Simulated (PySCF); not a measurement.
# Atomic calculation for Fe⁻

- system: Fe⁻, configuration 1s2 2s2 2p6 3s2 3p6 3d7 4s2, multiplicity 4.
- method: unrestricted HF, x2c-TZVPPall plus 1 even-tempered diffuse shell per l, spin-free X2C-1e, Gaussian nucleus (PySCF)

## Output (extracts)
```
damping factor = 0
level_shift factor = 0
DIIS = <class 'pyscf.scf.diis.CDIIS'>
diis_start_cycle = 1
diis_space = 10
diis_damp = 0
SCF conv_tol = 1e-09
SCF conv_tol_grad = None
number electrons alpha = 15  beta = 12
cycle= 1 E= -1271.25393691228  delta_E= -0.0064  |g|= 0.0319  |ddm|= 0.0323
cycle= 2 E= -1271.25411026716  delta_E= -0.000173  |g|= 0.00694  |ddm|= 0.00664
cycle= 3 E= -1271.25412744151  delta_E= -1.72e-05  |g|= 0.00415  |ddm|= 0.00497
cycle= 4 E= -1271.25413319831  delta_E= -5.76e-06  |g|= 0.00158  |ddm|= 0.00189
cycle= 5 E= -1271.2541387191  delta_E= -5.52e-06  |g|= 0.000372  |ddm|= 0.00574
cycle= 6 E= -1271.25413912537  delta_E= -4.06e-07  |g|= 0.000136  |ddm|= 0.0031
cycle= 7 E= -1271.25413927957  delta_E= -1.54e-07  |g|= 7.47e-05  |ddm|= 0.00269
cycle= 8 E= -1271.25413938624  delta_E= -1.07e-07  |g|= 4.05e-05  |ddm|= 0.00311
cycle= 9 E= -1271.25413943054  delta_E= -4.43e-08  |g|= 1.07e-05  |ddm|= 0.00316
cycle= 10 E= -1271.25413943204  delta_E= -1.5e-09  |g|= 6.76e-07  |ddm|= 0.000688
cycle= 11 E= -1271.25413943204  delta_E= -4.55e-13  |g|= 2.86e-07  |ddm|= 2.97e-06
converged SCF energy = -1271.25413943204  <S^2> = 3.904213  2S+1 = 4.0763773
```

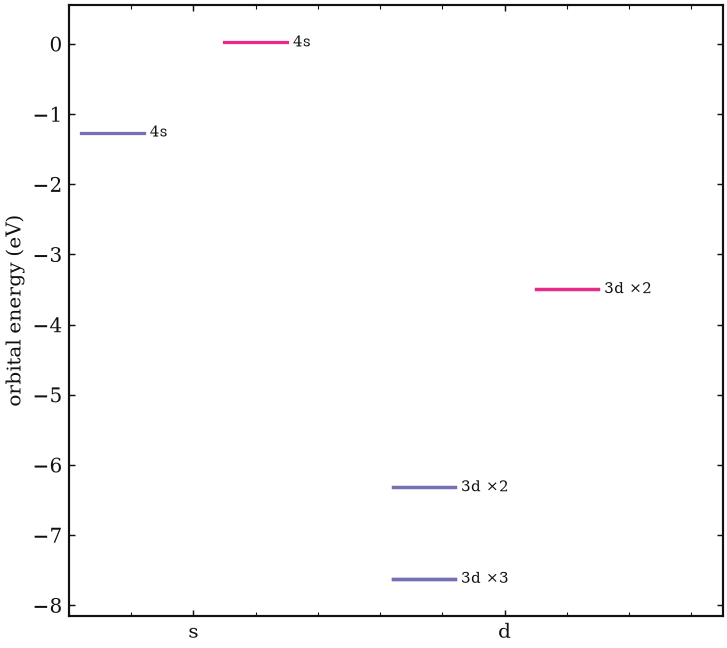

Orbital energies of the mean field, from the top down to −7.62 eV, by angular momentum, α spin at the left of each column and β at the right; ×n counts the orbitals under one label. The highest filled orbital is 4s β at 0.0221 eV, the lowest empty one s α at 4.31 eV. A filled level above zero isn't a property of the atom (see the remarks).

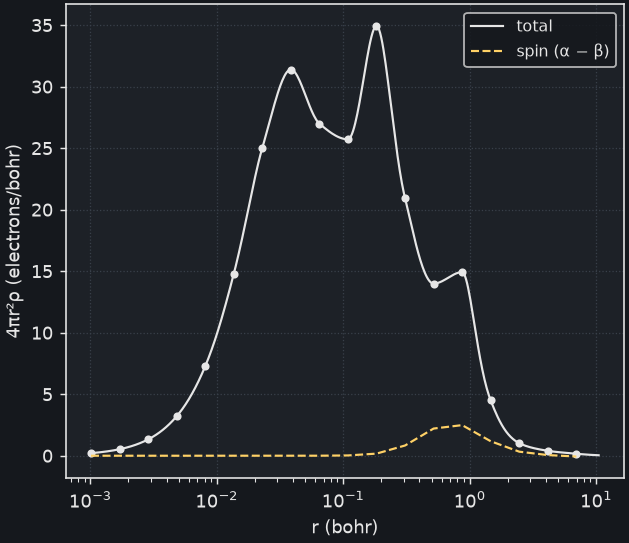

Spherically averaged radial density 4πr²ρ of the mean field and its spin part; markers are the stored points, which are sparse, and the line is a monotone interpolation between them. The largest stored value is 34.9 electrons/bohr at r = 0.18 bohr. Root-mean-square radii of the shells: 2p 0.260, 2s 0.288, 3s 0.876, 3p 0.946, 3d 1.41, 4s 5.50 bohr. That of 4s is set by the basis, since the level lies above zero.

## Input
```python
from pyscf import gto, scf, dft, mp, cc
import basis_set_exchange as bse
mol = gto.M(atom="Fe 0 0 0", charge=-1, spin=3, symmetry="D2h",
            basis=gto.basis.parse(bse.get_basis("x2c-TZVPPall", elements=["Fe"], fmt="nwchem", augment_diffuse=1)),
            nucmod="G")
mf = scf.UHF(mol).sfx2c1e()
mf.irrep_nelec = {'Ag': (6, 5), 'B1g': (1, 1), 'B2g': (1, 0), 'B3g': (1, 0), 'B1u': (2, 2), 'B2u': (2, 2), 'B3u': (2, 2)}
mf.kernel()
```

The script is an equivalent of what the driver set up; the driver started from orbitals of its own, so the log can be shorter than this script's would be, and it computed the properties (radii, ⟨L²⟩, response) afterwards. It held the occupations shell by shell, which the script's counts by irreducible representation don't always enforce.

## Summary

- outcome: converged; a filled orbital lies above zero
- total energy: −1271.2541 hartree
- ⟨S²⟩: 3.904
- ⟨L²⟩: 12.04
- SCF iterations: 11
- hardware: 1 CPU thread, shared host
- CPU time: 1.8 s (integrals apart)

## Notes

The highest filled orbital (4s, 0.0221 eV) lies above zero. Hartree–Fock in this basis doesn't bind the extra electron, and only the finite basis holds it.
